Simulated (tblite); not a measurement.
## Geometry relaxation of C10H23N2OSi2 (charge +1)

System: C10H23N2OSi2, charge +1.
Method: GFN2-xTB geometry optimisation, gas phase (tblite 0.8.0).

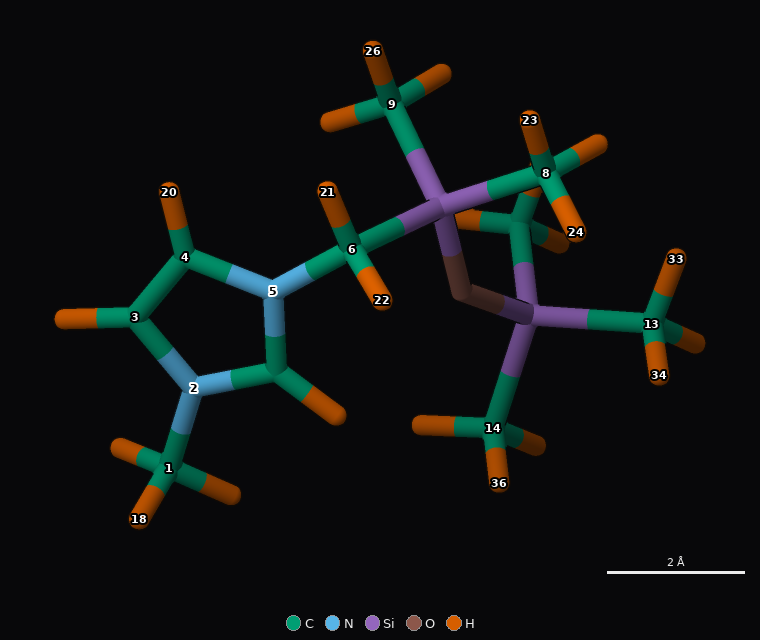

Figure 1. The input geometry (stick view, seen at a tilt; atoms are numbered from 1 in the order of the input).

**Key numbers**

- outcome: converged
- total energy: −1258.1300 eV
- HOMO: −13.40 eV
- LUMO: −10.35 eV
- point group: C1
- hardware: 1 CPU thread, shared host
- wall time: 1.9 s
- peak memory: 0.18 GiB

**The input**
```
{"job": {"kind": "relax", "xc": "GFN2-xTB", "basis": "xTB"}, "charge": 1, "multiplicity": 1}
C      3.601100    -2.356200    -0.033300
N      3.262400    -0.941000     0.107700
C      3.885100    -0.049700     0.973100
C      3.262200     1.162800     0.785600
N      2.283200     0.966900    -0.168500
C      1.353200     1.991000    -0.689700
Si    -0.438600     1.637700    -0.108600
C     -1.591400     2.781800    -1.031600
C     -0.524900     2.005400     1.732400
O     -0.786300     0.017100    -0.407500
Si    -2.057200    -1.075500    -0.305500
C     -2.767600    -1.115000     1.431800
C     -3.418800    -0.629300    -1.509400
C     -1.413200    -2.794200    -0.725900
C      2.307700    -0.307500    -0.583500
H      2.729700    -2.894600    -0.419700
H      3.866600    -2.769800     0.943000
H      4.436100    -2.452600    -0.724500
H      4.681100    -0.386400     1.606900
H      3.395200     2.134500     1.231300
H      1.670300     2.985500    -0.342600
H      1.400700     1.968500    -1.781100
H     -1.310100     3.829200    -0.869200
H     -1.565800     2.570400    -2.108900
H     -2.625900     2.652900    -0.691400
H     -0.223900     3.036600     1.935100
H      0.130300     1.339000     2.293300
H     -1.548300     1.880100     2.107000
H     -1.985100    -1.347100     2.160900
H     -3.547200    -1.872300     1.514600
H     -3.198700    -0.144800     1.693800
H     -4.219000    -1.372800    -1.484200
H     -3.848700     0.345600    -1.275500
H     -3.022900    -0.590200    -2.531800
H     -2.220100    -3.529000    -0.664400
H     -1.006400    -2.811000    -1.740700
H     -0.624400    -3.087800    -0.032300
H      1.673100    -0.753800    -1.343000
```

The first line tells a small driver script what to run in tblite; the rest is the geometry in Å.

Launch command:
```bash
OMP_NUM_THREADS=1 python <driver script> task.json out
```

**Output**
```
step      E/eV     max force
  0   -1257.69290    1.813
  1   -1257.84689    0.684
  2   -1257.90347    0.532
  3   -1257.93296    0.412
  4   -1257.95930    0.307
  5   -1257.97072    0.366
  6   -1257.98797    0.234
  7   -1257.99675    0.262
  8   -1258.00244    0.171
  9   -1258.00493    0.108
 10   -1258.00720    0.140
 11   -1258.01008    0.219
 12   -1258.01370    0.219
 13   -1258.01768    0.143
 14   -1258.02213    0.125
 15   -1258.02776    0.194
 16   -1258.03536    0.291
 17   -1258.04385    0.272
 18   -1258.05050    0.182
 19   -1258.05484    0.148
 20   -1258.05843    0.180
 21   -1258.06201    0.222
 22   -1258.06509    0.161
 23   -1258.06710    0.084
 24   -1258.06779    0.072
 25   -1258.06932    0.043
 26   -1258.06973    0.050
 27   -1258.07099    0.063
 28   -1258.07181    0.077
 29   -1258.07290    0.069
 30   -1258.07396    0.078
 31   -1258.07505    0.070
 32   -1258.07592    0.067
 33   -1258.07661    0.071
 34   -1258.07725    0.071
 35   -1258.07789    0.069
 36   -1258.07851    0.060
 37   -1258.07918    0.079
 38   -1258.08001    0.085
 39   -1258.08108    0.084
 40   -1258.08229    0.083
 41   -1258.08354    0.092
 42   -1258.08481    0.076
 43   -1258.08617    0.099
 44   -1258.08751    0.103
 45   -1258.08872    0.080
 46   -1258.08992    0.084
 47   -1258.09141    0.090
 48   -1258.09322    0.115
 49   -1258.09487    0.092
 50   -1258.09603    0.063
 51   -1258.09695    0.064
 52   -1258.09800    0.090
 53   -1258.09920    0.101
 54   -1258.10032    0.064
 55   -1258.10128    0.067
 56   -1258.10232    0.066
 57   -1258.10365    0.097
 58   -1258.10524    0.114
 59   -1258.10684    0.122
 60   -1258.10828    0.096
 61   -1258.10963    0.097
 62   -1258.11094    0.095
 63   -1258.11213    0.082
 64   -1258.11327    0.086
 65   -1258.11451    0.096
 66   -1258.11575    0.117
 67   -1258.11663    0.078
 68   -1258.11711    0.036
 69   -1258.11743    0.038
 70   -1258.11781    0.070
 71   -1258.11828    0.079
 72   -1258.11876    0.052
 73   -1258.11920    0.041
 74   -1258.11969    0.059
 75   -1258.12041    0.101
 76   -1258.12129    0.107
 77   -1258.12204    0.067
 78   -1258.12263    0.056
 79   -1258.12325    0.076
 80   -1258.12399    0.089
 81   -1258.12476    0.082
 82   -1258.12543    0.049
 83   -1258.12602    0.064
 84   -1258.12658    0.060
 85   -1258.12708    0.064
 86   -1258.12746    0.041
 87   -1258.12775    0.048
 88   -1258.12802    0.051
 89   -1258.12833    0.041
 90   -1258.12863    0.033
 91   -1258.12889    0.036
 92   -1258.12908    0.042
 93   -1258.12923    0.026
 94   -1258.12936    0.022
 95   -1258.12948    0.029
 96   -1258.12963    0.045
 97   -1258.12979    0.042
 98   -1258.12994    0.020
 99   -1258.13005    0.020
```

**Trajectory as extended XYZ (Å, eV, eV/Å), 6 of the 24 frames kept, from step=0 to step=99**
```
38
Properties=species:S:1:pos:R:3:forces:R:3 step=0 energy=-1257.69290
C     3.6011   -2.3562   -0.0333   -0.3620   0.5870   0.1590
N     3.2624   -0.9410    0.1077    0.3470  -0.1750   0.3840
C     3.8851   -0.0497    0.9731   -1.0400  -0.1530  -0.9530
C     3.2622    1.1628    0.7856   -0.4800  -0.7350  -0.4860
N     2.2832    0.9669   -0.1685   -0.1870   0.7030  -0.5330
C     1.3532    1.9910   -0.6897    1.1070  -0.7610   0.2580
Si   -0.4386    1.6377   -0.1086   -1.0010  -1.5110   0.0550
C    -1.5914    2.7818   -1.0316   -0.3180   0.3300  -0.4880
C    -0.5249    2.0054    1.7324   -0.0220   0.0660   0.3870
O    -0.7863    0.0171   -0.4075    0.4280   1.1750   0.2140
Si   -2.0572   -1.0755   -0.3055    0.0220   0.0640   0.0680
C    -2.7676   -1.1150    1.4318    0.0860   0.2030   0.5210
C    -3.4188   -0.6293   -1.5094   -0.2010   0.2590  -0.5810
C    -1.4132   -2.7942   -0.7259    0.4530  -0.1840  -0.1970
C     2.3077   -0.3075   -0.5835    0.3930   0.5300   0.6110
H     2.7297   -2.8946   -0.4197    0.2260   0.1090   0.0290
H     3.8666   -2.7698    0.9430    0.0340   0.0830  -0.1820
H     4.4361   -2.4526   -0.7245    0.0490  -0.1360   0.0160
H     4.6811   -0.3864    1.6069   -0.0540   0.2140   0.0010
H     3.3952    2.1345    1.2313    0.0950  -0.3160  -0.0190
H     1.6703    2.9855   -0.3426   -0.0360  -0.5100  -0.1400
H     1.4007    1.9685   -1.7811    0.0880   0.0400   0.1820
H    -1.3101    3.8292   -0.8692   -0.1950  -0.3170  -0.1730
H    -1.5658    2.5704   -2.1089   -0.1170   0.2290   0.3300
H    -2.6259    2.6529   -0.6914    0.3670   0.0930  -0.1550
H    -0.2239    3.0366    1.9351   -0.0800  -0.2560   0.0650
H     0.1303    1.3390    2.2933   -0.1500   0.1240   0.1270
H    -1.5483    1.8801    2.1070    0.4410   0.0210  -0.0790
H    -1.9851   -1.3471    2.1609   -0.3070   0.0640  -0.0370
H    -3.5472   -1.8723    1.5146    0.1600   0.1920   0.0430
H    -3.1987   -0.1448    1.6938    0.0430  -0.2900   0.0710
H    -4.2190   -1.3728   -1.4842    0.1910   0.2410  -0.0480
H    -3.8487    0.3456   -1.2755   -0.0210  -0.1820  -0.1450
H    -3.0229   -0.5902   -2.5318   -0.2900   0.0350   0.2440
H    -2.2201   -3.5290   -0.6644    0.2990   0.2360  -0.0340
H    -1.0064   -2.8110   -1.7407   -0.0690  -0.2000   0.2250
H    -0.6244   -3.0878   -0.0323   -0.1040  -0.1520  -0.1640
H     1.6731   -0.7538   -1.3430    0.2040   0.2790   0.4230
38
Properties=species:S:1:pos:R:3:forces:R:3 step=5 energy=-1257.97072
C     3.5933   -2.3336   -0.0306    0.0040  -0.0770   0.0100
N     3.2562   -0.9457    0.1145    0.0360  -0.0450   0.0030
C     3.8500   -0.0579    0.9515    0.0310  -0.1020   0.0520
C     3.2377    1.1436    0.7649    0.0210   0.1440  -0.0190
N     2.2983    0.9799   -0.2007   -0.1720  -0.0640  -0.0040
C     1.3681    1.9470   -0.6830   -0.0880  -0.0100  -0.0370
Si   -0.4797    1.6044   -0.0991    0.0890  -0.1600  -0.0520
C    -1.5956    2.7826   -1.0471   -0.0700   0.0460  -0.0910
C    -0.5180    1.9997    1.7430   -0.0040  -0.0160   0.1220
O    -0.7815    0.0326   -0.3983    0.0280   0.0930   0.0490
Si   -2.0576   -1.0723   -0.3047    0.0130  -0.0040   0.0030
C    -2.7576   -1.1026    1.4479    0.0130   0.0440   0.0980
C    -3.4177   -0.6133   -1.5267   -0.0270   0.0650  -0.0930
C    -1.3838   -2.7877   -0.7314    0.1240  -0.0490  -0.0400
C     2.3203   -0.2925   -0.5698    0.0410  -0.0480  -0.0620
H     2.7413   -2.8823   -0.4208   -0.0770  -0.0180  -0.0480
H     3.8705   -2.7576    0.9314    0.0210   0.0280   0.0760
H     4.4314   -2.4599   -0.7152    0.0670   0.0290  -0.0480
H     4.6514   -0.3490    1.5928    0.0860   0.0570   0.1520
H     3.4067    2.0896    1.2276    0.0740   0.1050   0.1050
H     1.6716    2.9347   -0.3449   -0.0150  -0.0480   0.0880
H     1.4094    1.9643   -1.7682   -0.0490  -0.0760  -0.1070
H    -1.3219    3.8191   -0.8853    0.0150   0.0250  -0.0390
H    -1.5806    2.5912   -2.1138   -0.0390   0.0310  -0.0740
H    -2.6178    2.6642   -0.7049   -0.0660   0.0270  -0.0470
H    -0.2257    3.0249    1.9432    0.0370   0.0000   0.0240
H     0.1240    1.3437    2.3198    0.0290  -0.0200   0.1110
H    -1.5283    1.8798    2.1168   -0.0110  -0.0190   0.0930
H    -1.9976   -1.3438    2.1833   -0.0170   0.0420   0.0850
H    -3.5347   -1.8564    1.5216    0.0140   0.0150   0.0270
H    -3.2040   -0.1509    1.7144    0.0050   0.0220   0.0860
H    -4.2094   -1.3554   -1.4917    0.0070   0.0320  -0.0280
H    -3.8617    0.3478   -1.2928   -0.0300   0.0490  -0.0720
H    -3.0447   -0.5810   -2.5449   -0.0570   0.0660  -0.0540
H    -2.1940   -3.5081   -0.6676    0.0340   0.0480   0.0010
H    -0.9970   -2.8359   -1.7430    0.1040  -0.0490  -0.0130
H    -0.6147   -3.1127   -0.0398    0.0960  -0.0500  -0.0360
H     1.6873   -0.7262   -1.3043   -0.2680  -0.1130  -0.2220
38
Properties=species:S:1:pos:R:3:forces:R:3 step=15 energy=-1258.02776
C     3.6019   -2.3490   -0.0327   -0.0240  -0.0190   0.0020
N     3.2506   -0.9619    0.1038   -0.0830  -0.0070   0.0330
C     3.8367   -0.0643    0.9380   -0.1150   0.0420   0.0780
C     3.2044    1.1291    0.7507    0.0230   0.0780  -0.0470
N     2.2553    0.9520   -0.2063   -0.0440  -0.0660   0.0060
C     1.3229    1.9238   -0.6898    0.1560  -0.0870   0.0000
Si   -0.5073    1.6124   -0.0786   -0.1820  -0.0040   0.0670
C    -1.6140    2.7869   -1.0710    0.0090  -0.0080   0.0060
C    -0.5144    1.9844    1.7829    0.0180   0.0170   0.0110
O    -0.7884    0.0419   -0.3735   -0.0220  -0.0280  -0.0100
Si   -2.0548   -1.0717   -0.3037   -0.0770  -0.0480   0.0100
C    -2.7454   -1.0831    1.4691    0.0160   0.0160   0.0200
C    -3.4078   -0.5851   -1.5480    0.0040   0.0250  -0.0170
C    -1.3243   -2.7773   -0.7415    0.0510   0.0230  -0.0030
C     2.2942   -0.3234   -0.5735   -0.0070  -0.0080  -0.0990
H     2.7558   -2.9076   -0.4234   -0.0490  -0.0060  -0.0580
H     3.8718   -2.7629    0.9365    0.0530   0.0250   0.0360
H     4.4459   -2.4664   -0.7140    0.0290   0.0060   0.0070
H     4.6190   -0.3212    1.6204    0.0680  -0.0310  -0.0310
H     3.3863    2.0775    1.2064    0.0020   0.0860   0.0760
H     1.6370    2.9078   -0.3473    0.0150  -0.0670  -0.0330
H     1.3545    1.9225   -1.7780   -0.0430  -0.0010   0.0100
H    -1.3171    3.8216   -0.9223   -0.0480  -0.0270  -0.0270
H    -1.5906    2.5871   -2.1396    0.0430  -0.0190   0.0440
H    -2.6502    2.6951   -0.7560    0.0560   0.0290   0.0150
H    -0.2021    3.0060    1.9764   -0.0220   0.0130   0.0310
H     0.1374    1.3309    2.3576    0.0020  -0.0330  -0.0500
H    -1.5142    1.8706    2.1914    0.0340   0.0170  -0.0160
H    -1.9886   -1.3060    2.2157    0.0460  -0.0320  -0.0420
H    -3.5224   -1.8366    1.5645    0.0340   0.0380  -0.0060
H    -3.1860   -0.1296    1.7465   -0.0210   0.0080  -0.0720
H    -4.2091   -1.3190   -1.5282    0.0380   0.0280   0.0000
H    -3.8527    0.3802   -1.3250    0.0220  -0.0020   0.0710
H    -3.0476   -0.5334   -2.5713    0.0740  -0.0400   0.0130
H    -2.1300   -3.5048   -0.6823    0.0900   0.0180  -0.0230
H    -0.9153   -2.8324   -1.7456   -0.0510   0.0690  -0.0460
H    -0.5441   -3.1073   -0.0623   -0.0190   0.0480   0.0890
H     1.6463   -0.7623   -1.3021   -0.0730  -0.0540  -0.0440
38
Properties=species:S:1:pos:R:3:forces:R:3 step=55 energy=-1258.10128
C     3.5026   -2.4136   -0.0057   -0.0100  -0.0120   0.0040
N     3.1161   -1.0363    0.1333    0.0070   0.0130  -0.0530
C     3.6750   -0.1231    0.9722   -0.0090   0.0080  -0.0500
C     3.0737    1.0748    0.7188   -0.0050   0.0060  -0.0230
N     2.1630    0.8765   -0.2734    0.0160   0.0320  -0.0240
C     1.2658    1.8482   -0.8080   -0.0080   0.0020   0.0180
Si   -0.5345    1.6903   -0.0430   -0.0010  -0.0020  -0.0070
C    -1.6794    2.8455   -1.0092   -0.0160  -0.0030   0.0000
C    -0.4546    2.0277    1.8206    0.0120   0.0010  -0.0040
O    -0.8249    0.1196   -0.3030    0.0010  -0.0040   0.0060
Si   -2.0216   -1.0550   -0.2687   -0.0150   0.0050  -0.0020
C    -2.7457   -1.1078    1.4849    0.0050   0.0020   0.0050
C    -3.3255   -0.5744   -1.5586   -0.0020   0.0030  -0.0140
C    -1.0661   -2.6337   -0.7319    0.0070   0.0080   0.0020
C     2.2038   -0.4066   -0.6119   -0.0380   0.0310   0.0210
H     2.6919   -2.9792   -0.4590   -0.0240  -0.0150   0.0080
H     3.7360   -2.8360    0.9693    0.0110  -0.0070   0.0200
H     4.3838   -2.4961   -0.6453    0.0180  -0.0070   0.0270
H     4.4518   -0.3691    1.6686   -0.0490  -0.0150  -0.0300
H     3.2565    2.0365    1.1532   -0.0600  -0.0210   0.0200
H     1.6692    2.8394   -0.6200   -0.0080  -0.0160  -0.0020
H     1.1901    1.7068   -1.8849    0.0220   0.0130   0.0340
H    -1.3623    3.8822   -0.9598    0.0140  -0.0140   0.0090
H    -1.7485    2.5708   -2.0579    0.0440  -0.0130   0.0000
H    -2.6855    2.7968   -0.6042   -0.0100   0.0250   0.0210
H    -0.0962    3.0254    2.0509    0.0020   0.0010  -0.0010
H     0.1804    1.3137    2.3387    0.0220   0.0100   0.0000
H    -1.4477    1.9339    2.2495    0.0180   0.0280   0.0150
H    -1.9849   -1.2692    2.2428    0.0240  -0.0080  -0.0140
H    -3.4738   -1.9066    1.5816    0.0060   0.0030  -0.0070
H    -3.2522   -0.1782    1.7284   -0.0060  -0.0010  -0.0130
H    -4.1097   -1.3212   -1.6246    0.0090  -0.0050   0.0040
H    -3.7977    0.3711   -1.3083   -0.0060  -0.0060   0.0070
H    -2.8937   -0.4682   -2.5493    0.0080  -0.0070  -0.0110
H    -1.7472   -3.4774   -0.7555    0.0390  -0.0120  -0.0080
H    -0.6109   -2.5567   -1.7152   -0.0130  -0.0180  -0.0110
H    -0.2831   -2.8653   -0.0155   -0.0110  -0.0110   0.0190
H     1.5799   -0.8611   -1.3559    0.0070   0.0040   0.0340
38
Properties=species:S:1:pos:R:3:forces:R:3 step=87 energy=-1258.12775
C     3.3135   -2.4574    0.0206    0.0040  -0.0010   0.0020
N     2.9678   -1.0649    0.1086   -0.0020  -0.0040  -0.0020
C     3.4997   -0.1682    0.9813    0.0020   0.0060  -0.0230
C     2.9431    1.0439    0.7000   -0.0080   0.0090   0.0060
N     2.0874    0.8717   -0.3433    0.0030  -0.0090   0.0090
C     1.2090    1.8577   -0.8761    0.0470  -0.0030  -0.0080
Si   -0.5441    1.7439   -0.0043    0.0000   0.0110  -0.0120
C    -1.7040    2.9204   -0.9185   -0.0070   0.0150  -0.0110
C    -0.2913    2.1374    1.8328    0.0030   0.0020   0.0000
O    -0.8585    0.1756   -0.2299    0.0070   0.0060   0.0060
Si   -1.9708   -1.0757   -0.2716    0.0000   0.0060   0.0030
C    -2.7208   -1.2011    1.4649   -0.0020  -0.0080   0.0050
C    -3.2452   -0.6604   -1.6123    0.0000  -0.0080  -0.0040
C    -0.8745   -2.5723   -0.7101   -0.0020   0.0020   0.0020
C     2.1143   -0.4105   -0.6835   -0.0020  -0.0080   0.0010
H     2.5252   -3.0067   -0.4901    0.0020   0.0170  -0.0040
H     3.4471   -2.8673    1.0205    0.0060  -0.0100  -0.0030
H     4.2461   -2.5776   -0.5344    0.0010  -0.0320   0.0080
H     4.2247   -0.4396    1.7218   -0.0210  -0.0020  -0.0190
H     3.1034    1.9976    1.1573   -0.0010   0.0140   0.0200
H     1.6494    2.8391   -0.7298    0.0020   0.0200   0.0060
H     1.0917    1.6895   -1.9440   -0.0090   0.0060   0.0000
H    -1.3157    3.9334   -0.9334   -0.0050   0.0160  -0.0090
H    -1.8563    2.6091   -1.9476   -0.0110   0.0050  -0.0090
H    -2.6782    2.9575   -0.4419   -0.0060  -0.0130   0.0020
H     0.1296    3.1275    1.9762    0.0070   0.0000   0.0130
H     0.3632    1.4198    2.3207   -0.0010   0.0030   0.0080
H    -1.2389    2.1160    2.3613    0.0010  -0.0090   0.0000
H    -1.9529   -1.3074    2.2258   -0.0050   0.0000   0.0080
H    -3.3837   -2.0554    1.5481   -0.0060  -0.0080   0.0020
H    -3.3008   -0.3154    1.7080    0.0060  -0.0020  -0.0040
H    -3.9666   -1.4618   -1.7313   -0.0010  -0.0100   0.0000
H    -3.7995    0.2400   -1.3631    0.0100  -0.0050   0.0000
H    -2.7766   -0.4989   -2.5790    0.0000   0.0010  -0.0010
H    -1.4675   -3.4787   -0.7597   -0.0150   0.0090   0.0090
H    -0.3959   -2.4533   -1.6783    0.0040  -0.0120   0.0050
H    -0.1037   -2.7316    0.0391    0.0070  -0.0100  -0.0110
H     1.5243   -0.8516   -1.4607   -0.0070   0.0050   0.0040
38
Properties=species:S:1:pos:R:3:forces:R:3 step=99 energy=-1258.13005
C     3.2907   -2.4587    0.0172    0.0030  -0.0050   0.0010
N     2.9581   -1.0629    0.1047   -0.0040   0.0000  -0.0020
C     3.4896   -0.1706    0.9820    0.0010   0.0040  -0.0070
C     2.9386    1.0449    0.7041   -0.0110   0.0030   0.0100
N     2.0875    0.8792   -0.3436   -0.0020   0.0030  -0.0030
C     1.2168    1.8711   -0.8776   -0.0080   0.0010   0.0000
Si   -0.5395    1.7617   -0.0072   -0.0010   0.0010   0.0040
C    -1.7075    2.9337   -0.9210    0.0010  -0.0060   0.0070
C    -0.2713    2.1493    1.8310   -0.0070  -0.0010  -0.0100
O    -0.8632    0.1922   -0.2211    0.0140   0.0010  -0.0030
Si   -1.9600   -1.0733   -0.2658    0.0050   0.0090  -0.0020
C    -2.7171   -1.2146    1.4674    0.0010   0.0020  -0.0030
C    -3.2310   -0.6784   -1.6169    0.0010  -0.0020   0.0030
C    -0.8689   -2.5743   -0.7049   -0.0020   0.0000   0.0030
C     2.1100   -0.4020   -0.6878   -0.0150   0.0000   0.0030
H     2.5017   -2.9956   -0.5049   -0.0030   0.0040  -0.0030
H     3.4088   -2.8747    1.0165   -0.0060  -0.0010   0.0080
H     4.2280   -2.5928   -0.5262    0.0060  -0.0040  -0.0030
H     4.2081   -0.4480    1.7257    0.0010  -0.0060  -0.0050
H     3.0930    1.9958    1.1699    0.0180   0.0020   0.0070
H     1.6594    2.8516   -0.7284    0.0030  -0.0070   0.0030
H     1.0985    1.7052   -1.9456    0.0040   0.0050  -0.0030
H    -1.3271    3.9501   -0.9401   -0.0090  -0.0070   0.0000
H    -1.8671    2.6204   -1.9490    0.0060   0.0020   0.0080
H    -2.6785    2.9613   -0.4365    0.0000   0.0040  -0.0050
H     0.1526    3.1379    1.9788   -0.0060  -0.0110   0.0020
H     0.3851    1.4278    2.3120   -0.0090   0.0090  -0.0070
H    -1.2158    2.1245    2.3652    0.0060   0.0010   0.0010
H    -1.9539   -1.3212    2.2331   -0.0010   0.0040  -0.0010
H    -3.3763   -2.0729    1.5432    0.0020   0.0010  -0.0110
H    -3.3031   -0.3332    1.7114    0.0020  -0.0010   0.0030
H    -3.9434   -1.4879   -1.7371    0.0050  -0.0060   0.0080
H    -3.7961    0.2172   -1.3751    0.0050  -0.0010  -0.0040
H    -2.7589   -0.5167   -2.5820    0.0020   0.0040   0.0060
H    -1.4764   -3.4720   -0.7434    0.0020  -0.0040   0.0040
H    -0.3975   -2.4699   -1.6783   -0.0040   0.0030   0.0010
H    -0.0928   -2.7426    0.0365   -0.0010   0.0040   0.0040
H     1.5129   -0.8373   -1.4624    0.0040  -0.0050  -0.0150
```

Hardware used: one thread of Arm Neoverse V2. The machine was shared with other jobs.
